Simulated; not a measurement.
```yaml
crystal:
  lattice:
    - [4.80887, 0.00000, 0.00000]
    - [0.00000, 4.80887, 0.00000]
    - [0.00000, 0.00000, 4.13455]
  atoms:
    - { symbol: W, position: [0.00000, 0.00000, 0.00000] }
    - { symbol: W, position: [0.50000, 0.50000, 0.50000] }
    - { symbol: F, position: [0.31401, 0.31401, 0.00000] }
    - { symbol: F, position: [0.68599, 0.68599, 0.00000] }
    - { symbol: F, position: [0.81401, 0.18599, 0.50000] }
    - { symbol: F, position: [0.18599, 0.81401, 0.50000] }
```

Space group P4₂/mnm; started from the rutile prototype, which need not be the ambient phase; the SCF solution may not be the lowest one; Hubbard U of 6.2 eV on W d only; the program warned that another magnetic order may lie lower; spin-polarised.

Computed with DFT r2SCAN+U, scalar-relativistic, plane waves, PAW.

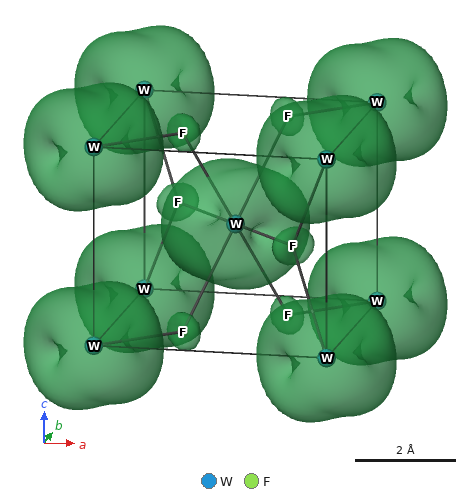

WF2. Isosurface of the spin density (up minus down) at +0.08 e/Å³ (green), seen slightly off an axis. Sticks mark near contacts.

Core electrons are frozen (PAW), and the valence fields are smoothed inside the atomic spheres.

**Describe the spin distribution.**

The largest spin moments sit on W: +2.0 μB (×2) in one cell of 6 atoms, with smaller moments on other sites: F (up to +0.05 μB): parallel main moments (a ferromagnetic arrangement) in this solution. The cell of the calculation (6 atoms) carries 8.0 μB of net spin moment.

Time and hardware: the r2SCAN+U cell relaxation behind this (6 atoms in its input) took 16 min of wall time on one thread of Intel Xeon at 2.5 GHz (Skylake/Cascade Lake), with a peak memory of 0.96 GiB. Command: `dft run input.yaml --threads 1 --pin off --max-ram 2560MiB --backend cpu --events-out ev --progress --plain --runs-dir out`. The host was shared with other jobs. The program was a development build.
